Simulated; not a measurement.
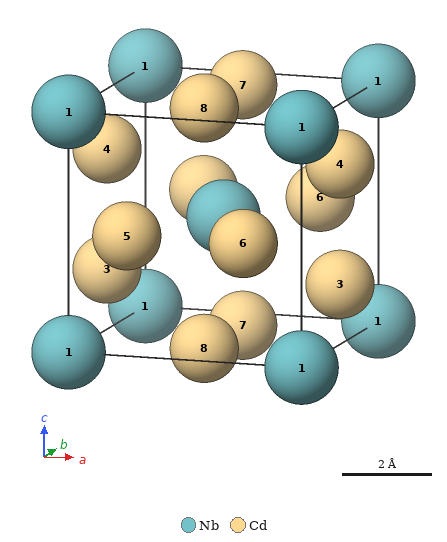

Fig. 1: The structure as given in the input (spheres-only view of the cell of the calculation, seen slightly off an axis; atoms are numbered from 1 in the order of the input).

Geometry relaxation of NbCd₃ (part 1 of 2)

System: NbCd₃ (8 atoms in the cell).
Method: DFT, PBE, plane waves, PAW, no spin polarisation.

The structure was made by swapping elements on the sites of another compound; it need not be a known phase. Figures and captions count atoms from 1; the log counts them from 0 in places.

## Input
```yaml
crystal:
  lattice:
    - [5.5444245104, 0.0, 0.0]
    - [0.0, 5.5444245104, 0.0]
    - [0.0, 0.0, 5.5444245104]
  atoms:
    - { symbol: Nb, position: [0.0, 0.0, 0.0] }
    - { symbol: Nb, position: [0.5, 0.5, 0.5] }
    - { symbol: Cd, position: [0.0, 0.5, 0.25] }
    - { symbol: Cd, position: [0.0, 0.5, 0.75] }
    - { symbol: Cd, position: [0.25, 0.0, 0.5] }
    - { symbol: Cd, position: [0.75, 0.0, 0.5] }
    - { symbol: Cd, position: [0.5, 0.75, 0.0] }
    - { symbol: Cd, position: [0.5, 0.25, 0.0] }
basis:
  ecutwfc: 420
  ecutrho_ratio: 6
kpoints:
  mp_grid: { grid: [8, 8, 8] }
hamiltonian:
  xc: pbe
scf:
  occupations: { method: gaussian, width: 0.1 }
output:
  forces: true
  eigenvalues: true
  stress: true
relax:
  adjacent_minimum: "off"
  f_tol: 0.01
  max_steps: 80
  cell: { stress_tol: 0.05 }
```

Hardware: 1 thread of Intel Xeon (Granite Rapids), 192 GiB of memory available, shared host.

Launch command:
```bash
dft run input.yaml --threads 1 --pin off --max-ram 2560MiB --backend cpu --events-out ev --progress --plain --runs-dir out
```

## The program's output
```
Engine: dft, x86_64-unknown-linux-gnu
Pseudopotentials: kind: paw
Pseudopotential: Nb, paw, valence charge 13, recommended cutoff 420 eV (normal), Nb.paw
Pseudopotential: Cd, paw, valence charge 20, recommended cutoff 420 eV (normal), Cd.paw
Functional definition: PBE
  parameter kappa = 0.804
  parameter beta = 0.06672455060314922
  exchange = pbe_x(kappa = kappa, mu = beta*pi^2/3)
  correlation = pbe_c(beta = beta)
Crystal: 8 atoms, lattice volume = 170.439 Å³
Basis set: ecut = 420 eV, 3287 PW (Γ), exchange–correlation on 96×96×96 points (8 copies of the dense FFT grid, shifted against one another)
Bands: 88, of which v1, the nominal top of the filled ones, is band 73 counted from 1 (72 counted from 0)
Symmetry: 48 space group operations
Space group: Pm-3n (ITA 223), of the structure as read, at distance tolerance 5.5e-5 Å
k-points: 35 of 512
Non-local potential: Nb, projectors of the file, l = 0: 3, l = 1: 2, l = 2: 2, l = 3: 1
Non-local potential: Cd, projectors of the file, l = 0: 3, l = 1: 2, l = 2: 2, l = 3: 1
PAW form: soft (Blöchl's): semilocal exchange-correlation on the pseudo side does not see the compensation charge
PAW one-centre angular grid: Nb, 590 points (default); XC on 64 Gauss nodes
PAW one-centre angular grid: Cd, 590 points (default); XC on 64 Gauss nodes
Initial density: superposition of atomic densities (neutral atoms: chi_scale 0, normalization atom), corrected by the library's trained network
Initial wavefunctions: pseudopotential atomic-orbital guess
Functional: x = pbe(κ = 0.804, μ = 0.2195149727645171), c = pbe(β = 0.06672455060314922)
SCF iter   1: F=—  HF=-58627.159075 eV  |F-HF|=—  |Δ(HF+E_count)|=         —  Δρ=7.56e-3  dr2=1.20e-1  ethr=1.77e-3  ⟨swp⟩=5.8  Hψ=10143  notcnv=0  defer=28
preconditioner: auto → Kerker (q_TF=auto, 2.659 Å⁻¹)  [metal: Δε(μ)=0.004 eV  Ē_g=10.046 eV  σ=0.100 eV  W_gap=0.02  n_scr=56 (ndim 8)  ℏωp=25.8 eV  f_vac=0.000  D(μ)=10.03/eV (n_scr^D=92)]
SCF iter   2: F=—  HF=-58627.152818 eV  |F-HF|=—  |Δ(HF+E_count)|=   6.26e-3  Δρ=4.23e-3  dr2=3.97e-2  ethr=8.24e-5  ⟨swp⟩=1.0  Hψ=3570  notcnv=0  defer=30
SCF iter   3: F=—  HF=-58627.148453 eV  |F-HF|=—  |Δ(HF+E_count)|=   4.37e-3  Δρ=4.35e-4  dr2=4.06e-4  ethr=2.72e-5  ⟨swp⟩=2.0  Hψ=3130  notcnv=0  defer=30
SCF iter   4: F=—  HF=-58627.148476 eV  |F-HF|=—  |Δ(HF+E_count)|=   2.24e-5  Δρ=1.29e-4  dr2=2.38e-5  ethr=2.78e-7  ⟨swp⟩=2.0  Hψ=3318  notcnv=0  defer=30
SCF iter   5: F=—  HF=-58627.148457 eV  |F-HF|=—  |Δ(HF+E_count)|=   1.85e-5  Δρ=4.33e-5  dr2=2.59e-6  ethr=1.63e-8  ⟨swp⟩=2.6  Hψ=5141  notcnv=0  defer=30
SCF iter   6: F=—  HF=-58627.148457 eV  |F-HF|=—  |Δ(HF+E_count)|=   2.37e-7  Δρ=1.04e-5  dr2=1.56e-7  ethr=1.77e-9  ⟨swp⟩=2.9  Hψ=5173  notcnv=0  defer=30
SCF iter   7: F=-58627.148457 eV  HF=-58627.148457 eV  |F-HF|=2.50e-9  |Δ(HF+E_count)|=   4.01e-8  Δρ=2.51e-6  dr2=8.36e-9  ethr=6.85e-11  ⟨swp⟩=8.0  Hψ=10743  notcnv=0
SCF 1 converged in 7 iterations: F = -58627.148457 eV  dr2 = 8.36e-9
  greatest PAW one-centre occupation: 1.000 electrons in one spin orbital (limit 2), on the Cd atom at site 7 (counted from 0), in its partial waves of l = 0
relax step   1: F+E_penalty+E_count = -58627.14845734 eV  Δ(F+E_penalty+E_count) = +0.000e0 eV  max|allowed force component| = 9.577e-18 eV/Å  Δτ_max = 0.0000 Å  P = -0.112 GPa  Ω = 170.439 Å³  (7 SCF iters, dr2 threshold 1.00e-7 eV, accepted)
Crystal: 8 atoms, lattice volume = 169.945 Å³
Initial density: handed on by an earlier stage of this run
Initial wavefunctions: those handed on with the density
iter 1 solved again at ethr=7.18e-8 eV; its pass at ethr=3.10e-3 eV (dr2=1.05e-4 eV) is discarded
SCF iter   1: F=—  HF=-58627.148665 eV  |F-HF|=—  |Δ(HF+E_count)|=         —  Δρ=2.12e-4  dr2=1.49e-4  ethr=7.18e-8  ⟨swp⟩=2.0  Hψ=11591  notcnv=0
preconditioner: auto → Kerker (q_TF=auto, 2.660 Å⁻¹)  [metal: Δε(μ)=0.006 eV  Ē_g=10.110 eV  σ=0.100 eV  W_gap=0.03  n_scr=56 (ndim 8)  ℏωp=25.8 eV  f_vac=0.000  D(μ)=10.06/eV (n_scr^D=92)]
SCF iter   2: F=—  HF=-58627.148672 eV  |F-HF|=—  |Δ(HF+E_count)|=   6.46e-6  Δρ=9.48e-5  dr2=3.73e-5  ethr=7.18e-8  ⟨swp⟩=2.4  Hψ=4524  notcnv=0
SCF iter   3: F=—  HF=-58627.148648 eV  |F-HF|=—  |Δ(HF+E_count)|=   2.40e-5  Δρ=2.45e-5  dr2=1.71e-6  ethr=2.56e-8  ⟨swp⟩=2.0  Hψ=3197  notcnv=0
SCF iter   4: F=—  HF=-58627.148635 eV  |F-HF|=—  |Δ(HF+E_count)|=   1.31e-5  Δρ=9.59e-6  dr2=1.33e-7  ethr=1.17e-9  ⟨swp⟩=2.1  Hψ=4396  notcnv=0
iter 5 did not close the SCF: its close was put off for the readings that it lacked (scf_convergence_deferred on its scf_iter line)
SCF iter   5: F=-58627.148635 eV  HF=-58627.148635 eV  |F-HF|=4.51e-10  |Δ(HF+E_count)|=   1.58e-8  Δρ=1.67e-6  dr2=4.76e-9  ethr=9.13e-11  ⟨swp⟩=2.0  Hψ=4744  notcnv=0
SCF iter   6: F=-58627.148635 eV  HF=-58627.148635 eV  |F-HF|=2.91e-11  |Δ(HF+E_count)|=  2.76e-10  Δρ=3.42e-7  dr2=2.47e-10  ethr=3.26e-12  ⟨swp⟩=1.5  Hψ=8367  notcnv=0
SCF 2 converged in 6 iterations: F = -58627.148635 eV  dr2 = 2.47e-10
relax step   2: F+E_penalty+E_count = -58627.14863456 eV  Δ(F+E_penalty+E_count) = -1.772e-4 eV  max|allowed force component| = 1.444e-17 eV/Å  Δτ_max = 0.0000 Å  P = +0.109 GPa  Ω = 169.945 Å³  energy of the carried Pulay correction = +1.708e-4 eV  (6 SCF iters, dr2 threshold 3.14e-8 eV, accepted)
Crystal: 8 atoms, lattice volume = 170.188 Å³
iter 1 solved again at ethr=1.80e-8 eV; its pass at ethr=3.10e-3 eV (dr2=2.63e-5 eV) is discarded
SCF iter   1: F=—  HF=-58627.148653 eV  |F-HF|=—  |Δ(HF+E_count)|=         —  Δρ=1.04e-4  dr2=3.65e-5  ethr=1.80e-8  ⟨swp⟩=2.0  Hψ=11592  notcnv=0
preconditioner: auto → Kerker (q_TF=auto, 2.659 Å⁻¹)  [metal: Δε(μ)=0.006 eV  Ē_g=10.108 eV  σ=0.100 eV  W_gap=0.03  n_scr=56 (ndim 8)  ℏωp=25.8 eV  f_vac=0.000  D(μ)=10.07/eV (n_scr^D=92)]
SCF iter   2: F=—  HF=-58627.148634 eV  |F-HF|=—  |Δ(HF+E_count)|=   1.89e-5  Δρ=4.69e-5  dr2=9.16e-6  ethr=1.80e-8  ⟨swp⟩=2.3  Hψ=4459  notcnv=0
SCF iter   3: F=—  HF=-58627.148633 eV  |F-HF|=—  |Δ(HF+E_count)|=   1.86e-6  Δρ=1.20e-5  dr2=4.12e-7  ethr=6.27e-9  ⟨swp⟩=2.0  Hψ=3198  notcnv=0
SCF iter   4: F=—  HF=-58627.148633 eV  |F-HF|=—  |Δ(HF+E_count)|=   7.96e-8  Δρ=4.72e-6  dr2=3.19e-8  ethr=2.82e-10  ⟨swp⟩=2.0  Hψ=4399  notcnv=0
iter 5 did not close the SCF: its close was put off for the readings that it lacked (scf_convergence_deferred on its scf_iter line)
SCF iter   5: F=-58627.148633 eV  HF=-58627.148633 eV  |F-HF|=9.46e-11  |Δ(HF+E_count)|=   3.75e-9  Δρ=8.10e-7  dr2=1.12e-9  ethr=2.18e-11  ⟨swp⟩=2.0  Hψ=4746  notcnv=0
SCF iter   6: F=-58627.148633 eV  HF=-58627.148633 eV  |F-HF|=0.00e0  |Δ(HF+E_count)|=  8.00e-11  Δρ=1.66e-7  dr2=5.81e-11  ethr=1.00e-12  ⟨swp⟩=1.1  Hψ=7678  notcnv=0
SCF 3 converged in 6 iterations: F = -58627.148633 eV  dr2 = 5.81e-11
relax step   3: F+E_penalty+E_count = -58627.14863252 eV  Δ(F+E_penalty+E_count) = +2.044e-6 eV  max|allowed force component| = 1.113e-17 eV/Å  Δτ_max = 0.0000 Å  P = -0.000 GPa  Ω = 170.188 Å³  energy of the carried Pulay correction = +8.679e-5 eV  (6 SCF iters, dr2 threshold 2.94e-8 eV, accepted)
Initial wavefunctions: pseudopotential atomic-orbital guess (no wavefunctions were taken with the density)
iter 1 solved again at ethr=2.47e-8 eV; its pass at ethr=3.10e-3 eV (dr2=3.61e-5 eV) is discarded
SCF iter   1: F=—  HF=-58627.148544 eV  |F-HF|=—  |Δ(HF+E_count)|=         —  Δρ=4.64e-6  dr2=6.86e-9  ethr=2.47e-8  ⟨swp⟩=3.2  Hψ=17933  notcnv=0
preconditioner: auto → Kerker (q_TF=auto, 2.659 Å⁻¹)  [metal: Δε(μ)=0.006 eV  Ē_g=10.106 eV  σ=0.100 eV  W_gap=0.03  n_scr=56 (ndim 8)  ℏωp=25.8 eV  f_vac=0.000  D(μ)=10.07/eV (n_scr^D=92)]
SCF iter   2: F=—  HF=-58627.148529 eV  |F-HF|=—  |Δ(HF+E_count)|=   1.56e-5  Δρ=2.25e-6  dr2=1.53e-9  ethr=4.70e-12  ⟨swp⟩=3.0  Hψ=5892  notcnv=0
SCF iter   3: F=—  HF=-58627.148529 eV  |F-HF|=—  |Δ(HF+E_count)|=   1.02e-9  Δρ=5.85e-7  dr2=1.84e-10  ethr=1.05e-12  ⟨swp⟩=3.0  Hψ=5793  notcnv=0
iter 4 did not close the SCF: its close was put off for the readings that it lacked (scf_convergence_deferred on its scf_iter line)
SCF iter   4: F=-58627.148529 eV  HF=-58627.148529 eV  |F-HF|=1.46e-11  |Δ(HF+E_count)|=  2.91e-11  Δρ=6.02e-8  dr2=2.99e-12  ethr=1.00e-12  ⟨swp⟩=1.0  Hψ=3080  notcnv=0
iter 5 did not close the SCF: its close was put off for the readings that it lacked (scf_convergence_deferred on its scf_iter line)
SCF iter   5: F=-58627.148529 eV  HF=-58627.148529 eV  |F-HF|=1.46e-11  |Δ(HF+E_count)|=  1.46e-11  Δρ=1.86e-8  dr2=5.41e-13  ethr=1.00e-12  ⟨swp⟩=1.0  Hψ=3080  notcnv=0
iter 6 did not close the SCF: its close was put off for the readings that it lacked (scf_convergence_deferred on its scf_iter line)
SCF iter   6: F=-58627.148529 eV  HF=-58627.148529 eV  |F-HF|=2.18e-11  |Δ(HF+E_count)|=    0.00e0  Δρ=5.09e-9  dr2=5.86e-14  ethr=1.00e-12  ⟨swp⟩=1.0  Hψ=3080  notcnv=0
iter 7 did not close the SCF: its close was put off for the readings that it lacked (scf_convergence_deferred on its scf_iter line)
SCF iter   7: F=-58627.148529 eV  HF=-58627.148529 eV  |F-HF|=2.18e-11  |Δ(HF+E_count)|=  1.46e-11  Δρ=1.06e-9  dr2=4.17e-15  ethr=1.00e-12  ⟨swp⟩=1.0  Hψ=3080  notcnv=0
SCF iter   8: F=-58627.148529 eV  HF=-58627.148529 eV  |F-HF|=2.91e-11  |Δ(HF+E_count)|=  1.46e-11  Δρ=3.93e-10  dr2=6.00e-16  ethr=1.00e-12  ⟨swp⟩=1.0  Hψ=6322  notcnv=0
SCF 4 converged in 8 iterations: F = -58627.148529 eV  dr2 = 6.00e-16
relax step   4: F+E_penalty+E_count = -58627.14852866 eV  Δ(F+E_penalty+E_count) = +1.039e-4 eV  max|allowed force component| = 1.887e-17 eV/Å  Δτ_max = 0.0000 Å  P = -0.000 GPa  Ω = 170.188 Å³  stress off target by 8.44e-5 GPa  SCF on the basis re-selected at this cell (its energy is not comparable with the rows above)  (8 SCF iters)
```

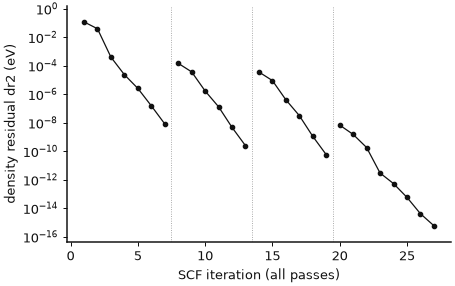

Fig. 2: Convergence of the self-consistent field: density residual dr2 against the SCF iteration. The dotted lines part the SCF passes of the relaxation: geometry steps, rejected trials and re-solves on a re-selected basis. The passes take 7, 6, 6 and 8 iterations.

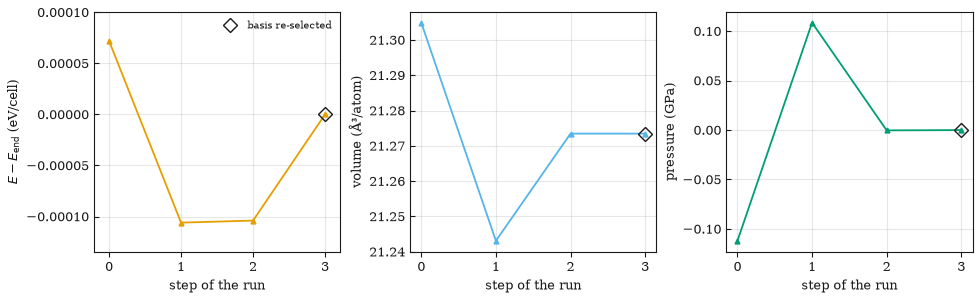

Fig. 3: Progress of the relaxation, step by step (the first geometry is step 0 here and step 1 in the log). No atom moves by more than 0.005 Å relative to the cell. Cell: a = b = c 5.544 → 5.542 Å (0.0 %). Volume −0.1 %. The space group stays Pm-3n (No. 223). Over 2 geometry steps the energy falls by 0.2 meV per cell of the calculation. All forces vanish by symmetry, so only the cell relaxes. The pressure goes from −0.11 to 0.00 GPa. A last SCF at the same geometry on a re-selected plane-wave basis shifts the energy by +0.1 meV per cell of the calculation.

```
basis re-selected at this cell: Δ(F+E_penalty+E_count) = +1.039e-4 eV, ΔP = +0.000 GPa vs the last step (what re-selecting the basis moved, of the pressure what is left beyond the Pulay correction that the steps carried, after the strain that the cell walked since its last selection, with what the two solves' SCF thresholds leave and, on support functions, any second-order correction that the steps lacked; it is no measure of the basis error at this ecutwfc). This SCF's stress stands 8.44e-5 GPa from its target on what of the cell is left free (relax.cell.stress_tol is 5.00e-2 GPa) and its largest allowed force component is 1.89e-17 eV/Å (relax.f_tol is 1.00e-2 eV/Å): within both
SCF converged after 8 iterations
Free energy (F): -58627.148529 eV
Harris-Foulkes:  -58627.148529 eV  (|F-HF|=2.91e-11)
Internal energy: -58627.098173 eV  (E = F + TS)
E sigma→0 (E₀):  -58627.123351 eV
Entropy (-TS):   -0.050356 eV (-6.294 meV/atom)
Fermi energy:    14.775573 eV
--- Per-component energies (eV) ---
  E_band       = -2535.747480
  E_kinetic    = 3811.320991
  E_local      = -19600.001413  (includes V_loc(G=0)·N_el)
  E_nonlocal   = 434.876060
  E_hartree    = 9006.491085
  E_xc         = -1410.826540
  E_vxc        = -1755.110215  (∫ρ·V_xc dr)
  E_paw        = -30636.871623  (= ΣΔE_a)
  E_vpaw       = -3439.815092  (= ΣTr[D̂ρ^β])
  E_aug_tail   = 0.000019  (compensation charges beyond the density's cutoff)
  E_ewald      = -20232.086752
  E_smearing   = -0.050356  (= −TS)
  E_closure    = 0.000000  (closes the sum)
  Σ components = -58627.148529   (vs F -58627.148529, Δ=0.00e0)
```

Run time: the run behind this (8 atoms in its input) took 66 s (wall time) on one thread of Intel Xeon 6975P-C (Granite Rapids). The machine was shared with other jobs. The program was a development build.
